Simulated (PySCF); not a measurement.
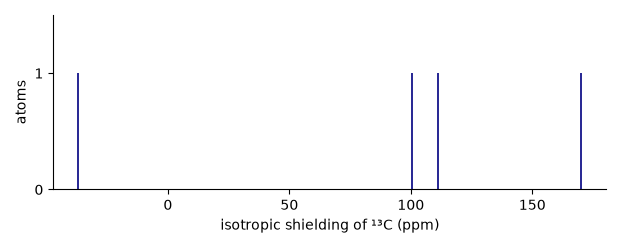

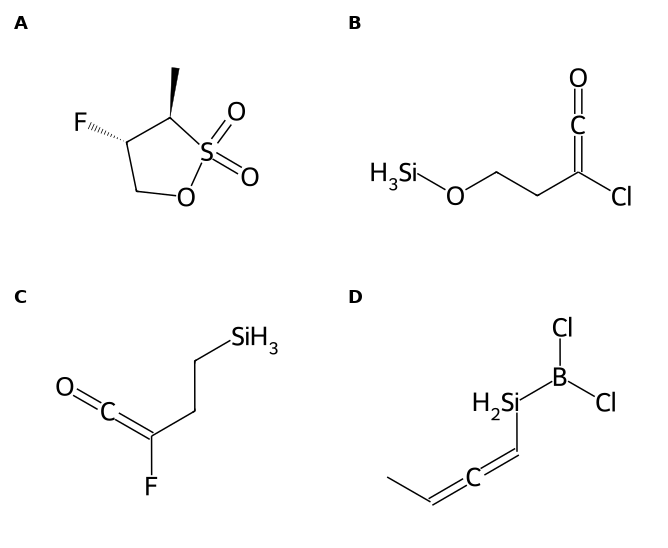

The sticks are computed shieldings of one of the molecules, for one fixed geometry (GFN2-xTB) with near-equal lines merged to their mean. Low shielding means a high chemical shift. Method: GIAO PBE0/pcSseg-1 NMR shielding, non-relativistic, gas phase (PySCF 2.14.0).

Which molecule gives this pattern?

D, `CC=C=C[SiH2]B(Cl)Cl`. Its 4 C atoms give lines at −36.9, 100.6, 111.2, 170.1 ppm.

The geometry is semi-empirical. Around B, Si such bond lengths and angles can be off by a tenth of an ångström or more and by several degrees, and values that hang on the shape move with them.

Run times: 4 timed runs behind this (PBE0/pcSseg-1 NMR shielding; inputs of 14 to 16 atoms) took 27 to 41 s of wall time each, on one thread of AMD EPYC 7R43 or Arm Neoverse V1. The hosts were shared with other jobs, which can slow a run.
